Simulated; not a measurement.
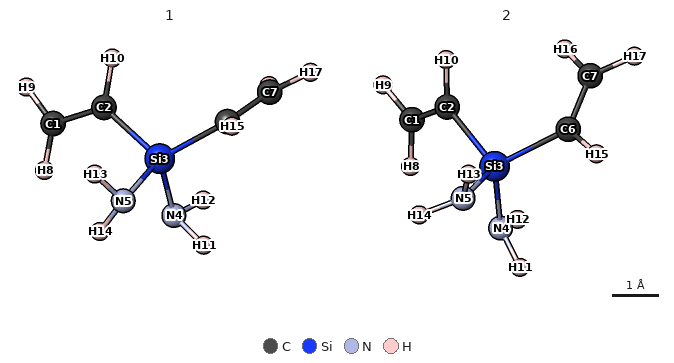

Two geometries of C₄H₁₀N₂Si (coarse preliminary run), drawn at one scale. One is the start of a relaxation, the other its converged end. Style: ball-and-stick. Shown at a tilt.

All numbers below come from RKS PBE-D4/def2-SVP. (force threshold 0.03 eV/Å; at most 200 steps)

Q: Which geometry has the lower energy?

A: Structure 2 is the relaxed one. The start comes from a force field. Over 15 accepted moves (16 points after the start) the energy falls by 152.6 kJ/mol. The largest force component goes from 6.3 to 0.014 eV/Å. The line search rejected the trial step at point 11 of the run, counted from 0. The atom that moves furthest after the best rigid fit is H16 (1.30 Å). Largest moves by element: H 1.30 Å, C 0.61 Å, N 0.37 Å, Si 0.17 Å. Near-neighbour distances that change, for instance: Si3–N4 1.599 → 1.751 Å, Si3–C6 1.804 → 1.885 Å, Si3–N5 1.696 → 1.750 Å, C1–H8 1.053 → 1.105 Å. Among the angles between lasting bonds that change: Si3–N5–H14 103.5° → 117.4°, H11–N4–H12 99.7° → 109.9°, Si3–N4–H12 108.3° → 117.7°. Among other motions, groups turn about Si3–C6 by about 45°, Si3–N5 by about 35°, C2–Si3 by about 30°.

A run of the calculation behind this (17 atoms in its input) took 2.7 min of wall time on 8 threads of Intel Xeon at 2.5 GHz. Command: `dft run in.yaml --threads 8 --pin off --events-out ev --progress --plain --max-ram 20889MiB`. The host was shared, and the program was a development build.
